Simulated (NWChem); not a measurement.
## Run report: SiF3 (charge −1), single-point calculation

The run: single-point calculation of SiF3, charge −1. Method and program: r2SCAN/aug-cc-pVDZ, RKS (NWChem 7.3.0).

The geometry is that of the parent species in another charge or spin state. The geometry comes from this level: PBE0-D4/def2-TZVP.

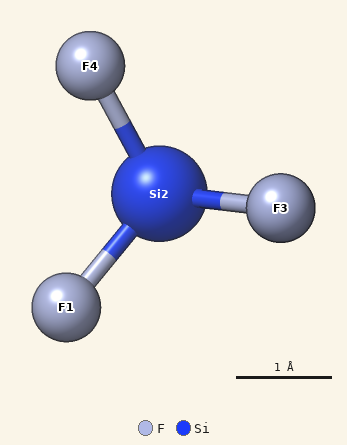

Figure 1. The structure as given in the input (ball-and-stick view, seen at an oblique angle; atoms are numbered from 1 in the order of the input). Bond lengths as drawn: F–Si 1.58 Å.

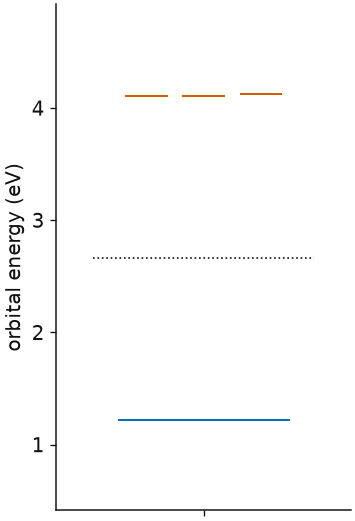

Figure 2. Orbital energies near the frontier; the dotted line parts filled from empty levels, and levels within 0.02 eV of each other stand side by side. Highest filled 1.22 eV, lowest empty 4.11 eV, 2.89 eV apart.

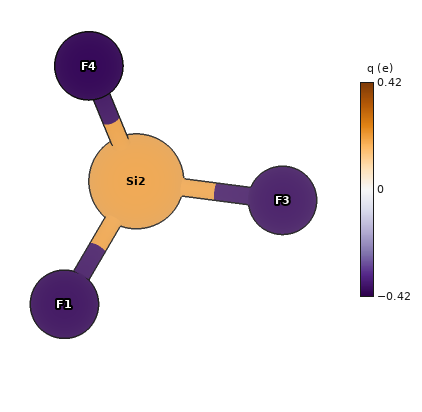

Figure 3. Löwdin charges, as the colour of each atom (ball-and-stick view, seen at a tilt; atoms are numbered from 1 in the order of the input). By element: F −0.40 and Si +0.21 e.

The input and output of the run follow.

**Input**
```python
from ase.io import read
from ase.calculators.nwchem import NWChem

molecule = read('mol.xyz')

calc = NWChem(
    label='mol',
    theory='dft',
    memory='2200 mb',
    basis='aug-cc-pVDZ',
    basispar='spherical bse',
    charge=-1,
    dft={'xc': 'r2scan', 'mult': '1', 'grid': 'fine', 'convergence': 'energy 1e-08', 'iterations': '100', 'mulliken': None},
    task='energy',
)
molecule.calc = calc

print(f"energy = {molecule.get_potential_energy():.6f} eV")
print("dipole (e A):", molecule.get_dipole_moment().round(4))
```

**File mol.xyz**
```
4

F      0.784850    -0.507040     1.151700
Si    -0.282750     0.213060     0.234280
F     -0.994260    -0.892250    -0.644340
F      0.492160     1.186230    -0.741640
```

**File mol.nwi**
```
title "mol"

permanent_dir mol

scratch_dir mol

start mol

geometry units angstrom nocenter noautosym noautoz
  F  7.8485000000000005e-01 -5.0704000000000005e-01 1.1516999999999999e+00
  Si -2.8275000000000000e-01 2.1306000000000000e-01 2.3427999999999999e-01
  F  -9.9426000000000003e-01 -8.9224999999999999e-01 -6.4434000000000002e-01
  F  4.9215999999999999e-01 1.1862299999999999e+00 -7.4163999999999997e-01
end

charge -1

memory 2200 mb

basis spherical bse noprint
   * library aug-cc-pVDZ
end

dft
  xc r2scan
  mult 1
  grid fine
  convergence energy 1e-08
  iterations 100
  mulliken
end

task dft energy
```

Command:
```bash
export ASE_NWCHEM_COMMAND="nwchem PREFIX.nwi > PREFIX.nwo"
python run.py
```

**Output**
```
energy = -16029.818577 eV
dipole (e A): [ 0.523  -0.3943 -0.4335]
```

**Key numbers**

```json
{"quantity": "outcome", "value": "converged"}
{"quantity": "total energy", "value": "−589.084972 hartree"}
{"quantity": "basis functions", "value": "96"}
{"quantity": "HOMO", "value": "1.22 eV"}
{"quantity": "LUMO", "value": "4.11 eV"}
{"quantity": "hardware", "value": "1 thread of Intel Xeon (Granite Rapids), 32 GiB of memory available, shared host"}
{"quantity": "wall time", "value": "16 s"}
{"quantity": "peak memory", "value": "0.11 GiB"}
```
